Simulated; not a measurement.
# How strongly the parts of twisted fluorographene bilayer, 38.21° (56 atoms) bind: runs compared

How much energy holds the two parts of twisted fluorographene bilayer, 38.21° (56 atoms) together, how does it fall off with distance, and how much does it hang on the functional?

Computed with an electronic-structure code: Kohn-Sham DFT, revPBE+D4, PAW (set soft_2), plane waves.

## Step 1: The cell as built

The cell holds 56 atoms: 28 C and 28 F. Cell: a = 6.879 Å, b = 6.879 Å, c = 25.140 Å, α = 90.0°, β = 90.0°, γ = 120.0°. It derives from CF (fluorographene). Fluorographene (a = 2.6 Å) under fluorographene (a = 2.6 Å), bilayer, commensurate cell of 7 unit cells a layer, twist 38.21 deg; facing planes 2.66 Å apart; 16 Å of vacuum; layers as built, displaced by a Gaussian of 0.01 Å. Regions: layer 1, 28 atoms (14 C and 14 F); layer 2, 28 atoms (14 C and 14 F). Vacuum lies along c.

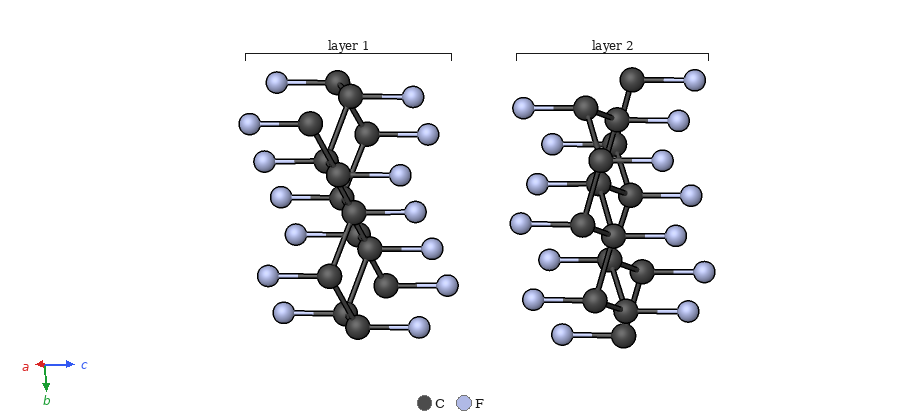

The cell as built.

What the set-up can't give: The cell is under 6 Å thick along two periodic directions, so every atom has periodic images of itself close by, which move with it and show among its neighbours and in g(r).

## Step 2: The reference run

The reference is a single point at the end of the relaxation.

The parts (lower: layer 1 and upper: layer 2) keep their atoms where they stand in it, and shifted cells move the upper part rigidly.

Its input, with most atom lines left out:

```yaml
crystal:
  lattice:
    - [6.879, 0.0, 0.0]
    - [-3.4395, 5.95739, 0.0]
    - [0.0, 0.0, 25.14]
  atoms:
    - { symbol: C, position: [0.19028, 0.23782, 0.38949] }
    - { symbol: C, position: [0.23791, 0.04737, 0.3699] }
    - { symbol: F, position: [0.19044, 0.23778, 0.44413] }
    - { symbol: F, position: [0.23791, 0.04727, 0.31524] }
    - { symbol: C, position: [0.33308, 0.66637, 0.38945] }
    - { symbol: C, position: [0.38074, 0.47592, 0.36987] }
    - { symbol: F, position: [0.33296, 0.6662, 0.44408] }
    [... atom lines 8 to 56 left out ...]
kpoints:
  mp_grid: { grid: [3, 3, 1] }
hamiltonian:
  xc: revpbe
  dispersion: d4
scf:
  occupations: { method: fixed }
output:
  forces: true
  populations: true
  dos:
    method: { smearing: { sigma: 0.08 } }
    de: 0.1
    projected:
      site_lists:
        C: [C]
        F: [F]
        layer_1: [0, 1, 2, 3, 4, 5, 6, 7, 8, 9, 10, 11, 12, 13, 14, 15, 16, 17, 18, 19, 20, 21, 22, 23, 24, 25, 26, 27]
        layer_2: [28, 29, 30, 31, 32, 33, 34, 35, 36, 37, 38, 39, 40, 41, 42, 43, 44, 45, 46, 47, 48, 49, 50, 51, 52, 53, 54, 55]
  eigenvalues: true
  write_density: true
  write_potential: true
  volumetric_format: npy
  elf: true
```

| Property | Result |
| --- | --- |
| free energy per atom | -530.5245 eV/atom |
| r.m.s. force component | 0.00389 eV/Å |

Filled and empty levels are parted by 3.16 eV on the run's k-points; the mesh holds the band edges only if they fold onto it, so the gap at this level can be narrower or closed, while semilocal functionals tend to narrow gaps against experiment.

## Step 3: The runs

Each row is one run, on 4 threads of Arm Neoverse V1, shared host. The free energy is the program's total, comparable only between runs with the same functional, potentials and atoms, or as a whole against its parts.

| run | atoms | outcome | ionic steps, all passes | free energy (eV) | time | host memory (GiB) |
| --- | --- | --- | --- | --- | --- | --- |
| Single point at the start | 56 | converged | - | -29709.117 | 39 s | 3.5 |
| Relaxation | 56 | converged | 4 | -29709.371 | 97 s | 3.5 |
| Single point at the relaxed geometry | 56 | converged | - | -29709.371 | 69 s | 4.1 |
| The lower part alone | 28 | converged | - | -14854.509 | 28 s | 2.2 |
| The upper part alone | 28 | converged | - | -14854.509 | 24 s | 2.2 |
| Upper part moved by +0.3 Å | 56 | converged | - | -29709.343 | 37 s | 3.8 |
| Upper part moved by -0.3 Å | 56 | converged | - | -29709.270 | 36 s | 3.8 |
| Upper part moved by +0.8 Å | 56 | converged | - | -29709.250 | 36 s | 3.8 |
| Upper part moved by +1.6 Å | 56 | converged | - | -29709.143 | 36 s | 3.8 |
| Upper part moved by +3 Å | 56 | converged | - | -29709.071 | 39 s | 3.8 |
| Whole cell, PBE+D4 | 56 | converged | - | -29633.681 | 32 s | 3.4 |
| Lower part, PBE+D4 | 28 | converged | - | -14816.673 | 13 s | 2.1 |
| Upper part, PBE+D4 | 28 | converged | - | -14816.673 | 13 s | 2.1 |

In some runs the program notes that the exchange-correlation potential is rough where the density is thin.

## Step 4: Interaction energy

Whole cell less its two parts, each frozen at the geometry of the whole and solved in the same cell with the same functional, so that energy zeros cancel. The upper part is 'layer 2' and the lower part 'layer 1'. The nearest atoms of the two parts stand 2.83 Å apart. The face is 40.98 Å².

| functional | interaction energy (eV) | of it, the added dispersion term (eV) | per area (meV/Å²) | per area (J/m²) | per atom of the upper part (meV) |
| --- | --- | --- | --- | --- | --- |
| revPBE+D4 | -0.353 | -0.498 | -8.6 | -0.14 | -12.6 |
| PBE+D4 | -0.336 | -0.346 | -8.2 | -0.13 | -12.0 |

## Step 5: Energy against separation

The upper part is moved rigidly along the normal from its place in the reference.

| shift (Å) | energy change (eV) | per area (meV/Å²) | share of the binding lost (%) | gap (eV) |
| --- | --- | --- | --- | --- |
| -0.3 | 0.101 | 2.47 | - | 3.15 |
| +0.0 | 0.000 | 0.00 | - | 3.16 |
| +0.3 | 0.028 | 0.68 | 8 | 3.18 |
| +0.8 | 0.121 | 2.96 | 34 | 3.19 |
| +1.6 | 0.228 | 5.56 | 65 | 3.22 |
| +3.0 | 0.301 | 7.33 | 85 | 3.24 |

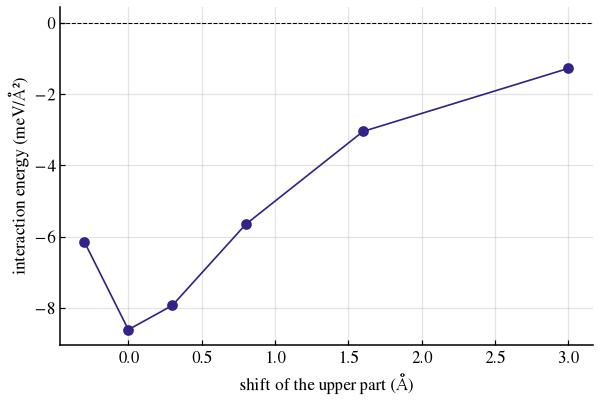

Interaction energy against the shift of the upper part; zero is the parts apart.

## Step 6: Levels of whole and parts

| cell | gap (eV) | vacuum level at the upper face, over the highest filled level, or over E_F where no gap is given (eV) | moment (μB) |
| --- | --- | --- | --- |
| whole | 3.16 | 7.58 | no spin |
| lower part | 3.26 | 7.57 | no spin |
| upper part | 3.26 | 7.57 | no spin |

## Step 7: Outcome

The parts bind with 8.6 meV/Å² (0.353 eV for the cell) at the level revPBE+D4. The added dispersion term contributes -0.498 eV, the functional itself 0.145 eV. At this one geometry the functionals range from -8.6 (revPBE+D4) to -8.2 meV/Å² (PBE+D4). The curvature over ±0.3 Å is 0.56×10²⁰ N/m³, and the energy rises faster on the near side. At +3.0 Å, 85 % of the binding is lost; the shift also narrows the vacuum to the periodic image. On the run's k-points the gap of the whole, 3.16 eV, lies 0.092 eV under the smaller of the parts'.

**Limits.** The parts are frozen, so the energy of their deformation isn't counted. No correction is made for dipoles across the vacuum, and the parts also feel their periodic images through it.

The DFT runs together took 8.3 min of wall time.

[Logs are printed without paths, hosts, clocks, repeated set-up lines and the standing remarks that a program may print on its own settings, such as how far it seeks lower states.]

[Hosts, paths, dates, database ids (printed as entryN), source tags and the programs' standing remarks are cut or masked in the printed files.]
